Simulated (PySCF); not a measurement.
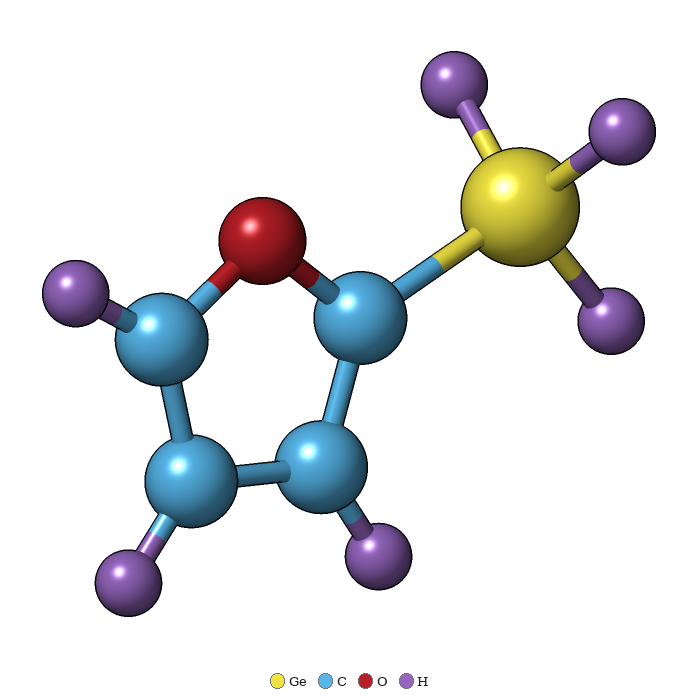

(Drawn from a calculation with PySCF.)

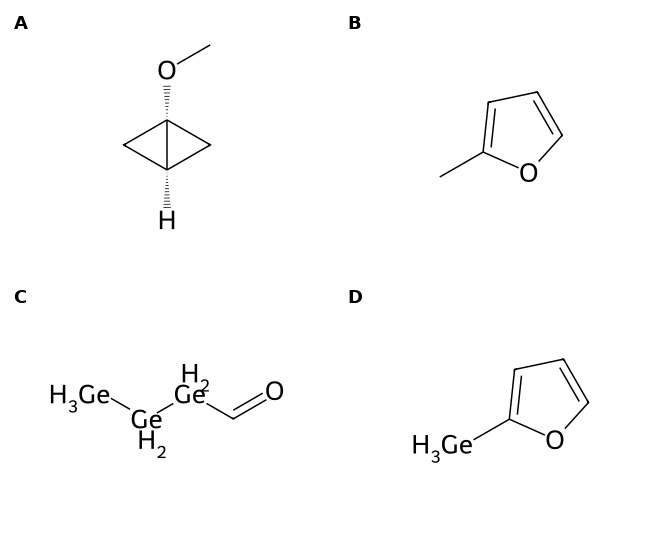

**Which structural formula matches the 3D model?**

D, `[GeH3][c]1ccco1`.

Timing: 4 timed runs behind this (inputs of 12 to 14 atoms) needed 40 s to 2.1 min of wall time each, on one thread (processor not recorded).
